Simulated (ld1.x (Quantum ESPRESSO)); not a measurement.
# Pseudopotential generation for Mn: ultrasoft, PBEsol

Do these settings give a usable potential? It is generated, then checked for transferability, scattering, ghosts and hardness.

The numbers are computed with ld1.x (Quantum ESPRESSO) 7.5 (PBEsol, fully relativistic, spin-unpolarised reference atom).

**1. The atom and the settings**

The settings as typed:

* element: manganese (Mn, Z = 25)
* type: ultrasoft
* frozen core: [Ne] 3s2
* valence charge: 13
* reference configuration: 3p6 3d5 4s0 4p0 (charge +2)
* partial waves: 4s (bound, empty): rcut 1.60, rcutus 2.20 bohr; 4s channel at 1.75 Ry: rcut 1.60, rcutus 2.20 bohr; 3p (bound): rcut 1.20, rcutus 1.35 bohr; 4p (bound, empty): rcut 1.20, rcutus 1.35 bohr; 3d (bound): rcut 1.35, rcutus 1.65 bohr; 3d channel at -1 Ry: rcut 1.35, rcutus 1.65 bohr; 4f channel at 0.1 Ry: rcut 2.05, rcutus 2.15 bohr
* local potential: all-electron potential smoothed inside 1.05 bohr (lloc = -1)
* core correction: not asked for
* augmentation charge: PSQ, radius 1.35 bohr

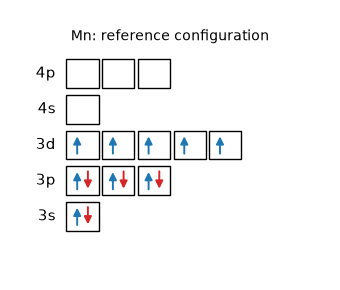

The outer shells as boxes. The arrows follow Hund's rule for the drawing; the calculation itself is spin-unpolarised.

The nodes and maxima of the atom's own shells, from an earlier all-electron run, set the scale for the radii.

All-electron outer shells of the reference configuration (PBEsol, scalar-relativistic, ld1.x):

| shell | level (eV) | outermost node (bohr) | outermost maximum (bohr) |
| --- | --- | --- | --- |
| 3s | -103.42 | 0.34 | 0.74 |
| 3p | -72.27 | 0.31 | 0.75 |
| 3d | -24.28 | – | 0.76 |
| 4s | -19.23 | 1.05 | 2.24 |
| 4p | -13.67 | 1.14 | 2.67 |
| 4f | -3.75 | – | 6.56 |

**2. Generating the potential**

Mn.in

```
 &input
   title='Mn', zed=25., rel=2, dft='PBESOL', iswitch=3,
   config='[Ar] 3d5 4s0 4p0 4f-2', rel_dist='average',
   nld=7, rlderiv=2.40, eminld=-7.0, emaxld=5.0, deld=0.02
 /
 &inputp
   pseudotype=3, tm=.true., lloc=-1, rcloc=1.05,
   nlcc=.false.,
   which_augfun='PSQ', rmatch_augfun=1.35,
   file_pseudopw='Mn.UPF', file_wfcaegen='ae.wfc', file_wfcncgen='nc.wfc', file_beta='beta', file_chi='chi', file_wfcusgen='us.wfc'
 /
7
4S  1  0   0.00   0.00  1.60  2.20  0.0
4S  1  0   0.00   1.75  1.60  2.20  0.0
3P  2  1   6.00   0.00  1.20  1.35  0.0
4P  3  1   0.00   0.00  1.20  1.35  0.0
3D  3  2   5.00   0.00  1.35  1.65  0.0
3D  3  2   0.00  -1.00  1.35  1.65  0.0
4F  4  3  -2.00   0.10  2.05  2.15  0.0
 &test
   configts(1)='3p6 3d5 4s0 4p0'
 /
```

The run is started by

```console
$ ld1.x < Mn.in > Mn.out
```

The output, Mn.out (without the banner and most projector matrices):

```text
     Program LD1 v.7.5

     !!!!!!!!!!!!!!!!!!! WARNING !!!!!!!!!!!!!!!!!!!!!!!
     Message from routine ld1_readin:
     US requires at least two energies per channel 4F
     !!!!!!!!!!!!!!!!!!!!!!!!!!!!!!!!!!!!!!!!!!!!!!!!!!!

     !!!!!!!!!!!!!!!!!!! WARNING !!!!!!!!!!!!!!!!!!!!!!!
     Message from routine ld1_readin:
     US requires at least two energies per channel 4F
     !!!!!!!!!!!!!!!!!!!!!!!!!!!!!!!!!!!!!!!!!!!!!!!!!!!
     --------------------------- All-electron run ----------------------------

     Mn
     dirac relativistic calculation

     atomic number is 25.00
     dft =PBESOL   lsd =0 sic =0 latt =0  beta=0.20 tr2=1.0E-14
     Exchange-correlation= PBESOL
                           (   1   4  10   8   0   0   0)
     mesh =1187 r(mesh) = 100.09544 a.u. xmin = -7.00 dx = 0.01250
     1 Ry =  13.60569312 eV, c = 137.03599908

     n l j   nl                  e(Ry)          e(Ha)          e(eV)
     Spin orbit split results
     1 0 0.5 1S 1( 2.00)      -473.2812      -236.6406     -6439.3190
     2 0 0.5 2S 1( 2.00)       -55.8905       -27.9453      -760.4292
     2 1 0.5 2P 1( 2.00)       -48.0751       -24.0375      -654.0949
     2 1 1.5 2P 1( 4.00)       -47.3095       -23.6547      -643.6785
     3 0 0.5 3S 1( 2.00)        -7.5997        -3.7998      -103.3988
     3 1 0.5 3P 1( 2.00)        -5.3734        -2.6867       -73.1092
     3 1 1.5 3P 1( 4.00)        -5.2802        -2.6401       -71.8405
     3 2 1.5 3D 1( 2.00)        -1.7900        -0.8950       -24.3544
     3 2 2.5 3D 1( 3.00)        -1.7809        -0.8905       -24.2306
     4 0 0.5 4S 1( 0.00)        -1.4130        -0.7065       -19.2246
     4 1 0.5 4P 1( 0.00)        -1.0101        -0.5050       -13.7431
     4 1 1.5 4P 1( 0.00)        -1.0022        -0.5011       -13.6362
     Averaged results
     1 0     1S 1( 2.00)      -473.2812      -236.6406     -6439.3190
     2 0     2S 1( 2.00)       -55.8905       -27.9453      -760.4292
     2 1     2P 1( 6.00)       -47.5647       -23.7823      -647.1506
     3 0     3S 1( 2.00)        -7.5997        -3.7998      -103.3988
     3 1     3P 1( 6.00)        -5.3113        -2.6556       -72.2634
     3 2     3D 1( 5.00)        -1.7846        -0.8923       -24.2801
     4 0     4S 1( 0.00)        -1.4130        -0.7065       -19.2246
     4 1     4P 1( 0.00)        -1.0049        -0.5024       -13.6718

     final scf error:  2.9E-15 reached in  31 iterations

     Etot =   -2312.611160 Ry,   -1156.305580 Ha,  -31464.677755 eV

     Ekin =    2342.016077 Ry,    1171.008039 Ha,   31864.752035 eV
     Encl =   -5497.810360 Ry,   -2748.905180 Ha,  -74801.520600 eV
     Eh   =     944.054503 Ry,     472.027251 Ha,   12844.515854 eV
     Exc  =    -100.871380 Ry,     -50.435690 Ha,   -1372.425043 eV

     normalization and overlap integrals

     s(1S/1S) =  1.000000  <r> =   0.0609  <r2> =    0.0050  r(max) =   0.0400
     s(2S/2S) =  1.000000  <r> =   0.2795  <r2> =    0.0923  r(max) =   0.2331
     s(2P/2P) =  1.000000  <r> =   0.2452  <r2> =    0.0741  r(max) =   0.1861
     s(2P/2P) =  1.000000  <r> =   0.2482  <r2> =    0.0757  r(max) =   0.1885
     s(3S/3S) =  1.000000  <r> =   0.8529  <r2> =    0.8400  r(max) =   0.7361
     s(3P/3P) =  1.000000  <r> =   0.8988  <r2> =    0.9524  r(max) =   0.7454
     s(3P/3P) =  1.000000  <r> =   0.9078  <r2> =    0.9715  r(max) =   0.7547
     s(3D/3D) =  1.000000  <r> =   1.1438  <r2> =    1.6902  r(max) =   0.7642
     s(3D/3D) =  1.000000  <r> =   1.1483  <r2> =    1.7036  r(max) =   0.7642
     s(4S/4S) =  1.000000  <r> =   2.5897  <r2> =    7.6054  r(max) =   2.2674
     s(4P/4P) =  1.000000  <r> =   3.0778  <r2> =   10.7838  r(max) =   2.6675
     s(4P/4P) =  1.000000  <r> =   3.0998  <r2> =   10.9349  r(max) =   2.7010

     ------------------------ End of All-electron run ------------------------

     --------------------- Generating US pseudopotential ---------------------

      Generating local potential from pseudized AE potential:
      Matching radius rcloc =   1.0500

      Local pseudo, rcloc= 1.058 Estimated cut-off energy=    21.43 Ry

     Fully relativistic calculation: |psi|^2

     Wfc 4S LC norm =  0.99995497 SC norm =  0.00004140 missing  0.00000363

     Wfc 3P LC norm =  0.99972354 SC norm =  0.00027644 missing  0.00000002

     Wfc 3P LC norm =  0.99972793 SC norm =  0.00027201 missing  0.00000006

     Wfc 4P LC norm =  0.99996701 SC norm =  0.00003256 missing  0.00000043

     Wfc 4P LC norm =  0.99996735 SC norm =  0.00002640 missing  0.00000625

     Wfc 3D LC norm =  0.99982745 SC norm =  0.00017251 missing  0.00000004

     Wfc 3D LC norm =  0.99982851 SC norm =  0.00017031 missing  0.00000117
      Wfc-us  4S rcutus= 2.184  Estimated cut-off energy=     9.19 Ry
      Wfc-us  4S rcutus= 2.184  Estimated cut-off energy=    15.39 Ry
      Wfc-us  3P rcutus= 1.358  Estimated cut-off energy=    45.05 Ry
      Wfc-us  3P rcutus= 1.358  Estimated cut-off energy=    44.98 Ry
      Wfc-us  4P rcutus= 1.358  Estimated cut-off energy=    82.69 Ry
      Wfc-us  4P rcutus= 1.358  Estimated cut-off energy=    82.17 Ry
      Wfc-us  3D rcutus= 1.659  Estimated cut-off energy=    42.36 Ry
      Wfc-us  3D rcutus= 1.659  Estimated cut-off energy=    42.34 Ry
      Wfc-us  3D rcutus= 1.659  Estimated cut-off energy=    54.39 Ry
      Wfc-us  3D rcutus= 1.659  Estimated cut-off energy=    53.97 Ry
      Wfc-us  4F rcutus= 2.130  Estimated cut-off energy=    31.51 Ry
      Wfc-us  4F rcutus= 2.130  Estimated cut-off energy=    31.51 Ry

     Q pseudized with Bessel functions
     Expected ecutrho=     382.3302 due to l1=  3   l2=  3

     ------------------- End of pseudopotential generation -------------------

     [... the all-electron block is printed once more ...]


     Computing logarithmic derivative in   2.39862
     Computing logarithmic derivative in   2.39862
     Computing the partial wave expansion
     R is outside the sphere for l=    0 j= 0.50
     R is outside the sphere for l=    0 j= 0.50
     R is outside the sphere for l=    1 j= 0.50
     R is outside the sphere for l=    1 j= 0.50
     R is outside the sphere for l=    1 j= 1.50
     R is outside the sphere for l=    1 j= 1.50
     R is outside the sphere for l=    2 j= 1.50
     R is outside the sphere for l=    2 j= 1.50
     R is outside the sphere for l=    2 j= 2.50
     R is outside the sphere for l=    2 j= 2.50
     R is outside the sphere for l=    3 j= 2.50
     R is outside the sphere for l=    3 j= 3.50

     ---------------------- Testing the pseudopotential ----------------------

     Mn
     dirac relativistic calculation

     atomic number is 25.00   valence charge is 13.00
     dft =PBESOL   lsd =0 sic =0 latt =0  beta=0.20 tr2=1.0E-14
     mesh =1187 r(mesh) = 100.09544 xmin = -7.00 dx = 0.01250

     n l  j  nl             e AE (Ry)       e PS (Ry)    De AE-PS (Ry)
     2 1 0.5 3P   1( 2.00)       -5.37342       -5.37342       -0.00000
     2 1 1.5 3P   1( 4.00)       -5.28018       -5.28018        0.00000
     3 2 1.5 3D   1( 2.00)       -1.79002       -1.79002       -0.00000
     3 2 2.5 3D   1( 3.00)       -1.78092       -1.78092        0.00000
     1 0 0.5 4S   1( 0.00)       -1.41298       -1.41298        0.00000
     3 1 0.5 4P   1( 0.00)       -1.01010       -1.01008       -0.00002
     3 1 1.5 4P   1( 0.00)       -1.00224       -1.00224       -0.00001

     eps = 5.1E-15  iter =  4

     Etot =   -2312.611160 Ry,   -1156.305580 Ha,  -31464.677755 eV
     Etotps =  -158.807892 Ry,     -79.403946 Ha,   -2160.691444 eV

     Ekin =      49.404148 Ry,      24.702074 Ha,     672.177675 eV
     Encl =    -386.414518 Ry,    -193.207259 Ha,   -5257.437350 eV
     Ehrt =     123.858767 Ry,      61.929384 Ha,    1685.184377 eV
     Ecxc =     -18.930754 Ry,      -9.465377 Ha,    -257.566032 eV
     Epseu=      73.274465 Ry,      36.637233 Ha,     996.949886 eV

     ---------------------- End of pseudopotential test ----------------------
```

Run time: 3.5 s. Hardware: 1 thread, shared host. (Generation and the later configuration tests together.)

[end of part 1 of 2]
